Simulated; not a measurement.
N₂O (SMILES N#[N+][O-])

```xyz
3

N     0.0000    0.0000   -0.0206
N     0.0000    0.0000   -1.1415
O     0.0000    0.0000    1.1621
```

Geometry: B3LYP-D4/def2-TZVP.

Level of theory: isolated molecule in a Gaussian basis; Kohn-Sham density functional theory, functional PBE0.

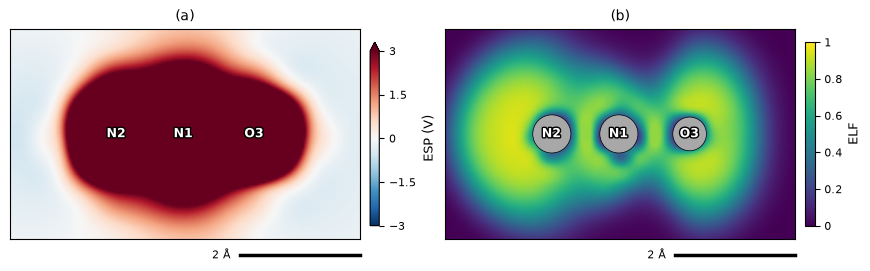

Figure 1. (a) molecular electrostatic potential; (b) electron localisation function on a plane that holds the molecular axis. Grey discs cover the atomic cores in the ELF map.

What does the map show?

Answer.
- Atoms in the plane: N and O.
- N–N (1.12 Å): the ELF peaks at about 0.85 between the atoms (a short, multiple covalent bond).
- N–O (1.18 Å): the ELF peaks at about 0.85 between the atoms; a multiple bond.
- The ELF also peaks beside O3 and N2, away from the bonds: lone-pair regions.
- In this plane, outside the dense part of the molecule, the potential is most negative (−0.6 V) near N2.

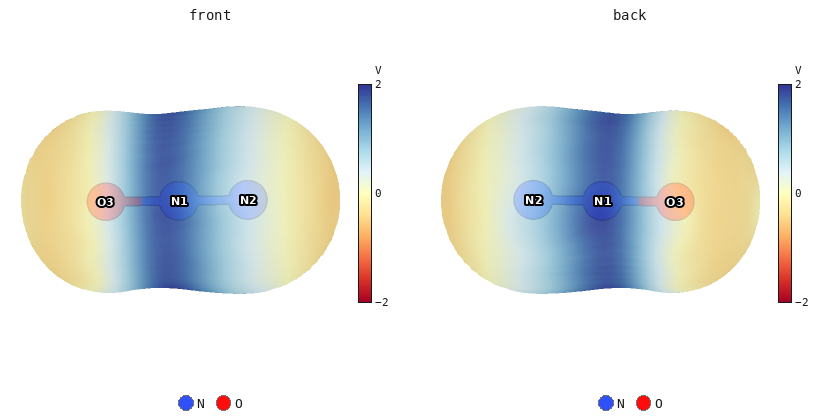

Figure 2. The molecular electrostatic potential painted on the density surface at 0.004 e/bohr³, seen from the front and from behind; the colour scale runs from red (negative) to blue (positive).

Where is the surface potential most negative and most positive?

Answer. The most negative region (about −0.5 V, or −12 kcal/mol for a unit charge) lies over N2 and O3, the most positive (about +1.9 V, or +44 kcal/mol for a unit charge) over N1.

How polar is the molecule by this calculation?

Answer. Its dipole moment is 0.08 D.

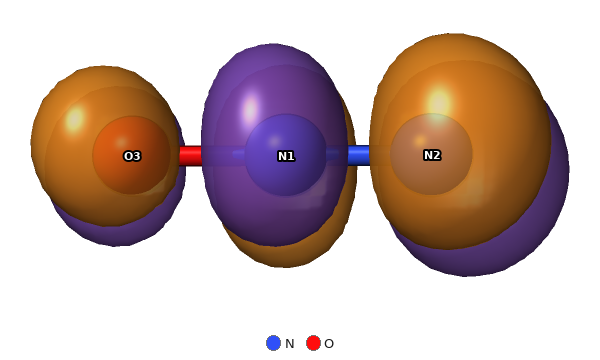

Figure 3. The LUMO at ±0.15 Å⁻³ᐟ² (orange and purple are the two phases), seen from one side.

What is the character of this orbital?

Answer. Its weight (Hirshfeld) is mainly on N2 (about 45 %), N1 (about 35 %) and O3 (about 20 %); π-antibonding (π*) across N2–N1. It is one of a degenerate set, so its orientation is arbitrary. Its energy is −0.34 eV.

Time and hardware: the run behind this (3 atoms in its input) took 1.5 s on one thread of Arm Neoverse V2. The command was `dft run input.yaml --threads 1 --pin off --max-ram 2610MiB --events-out events.jsonl --progress --plain --runs-dir runs`. The host was shared, so the time is rough. The program was a development build.
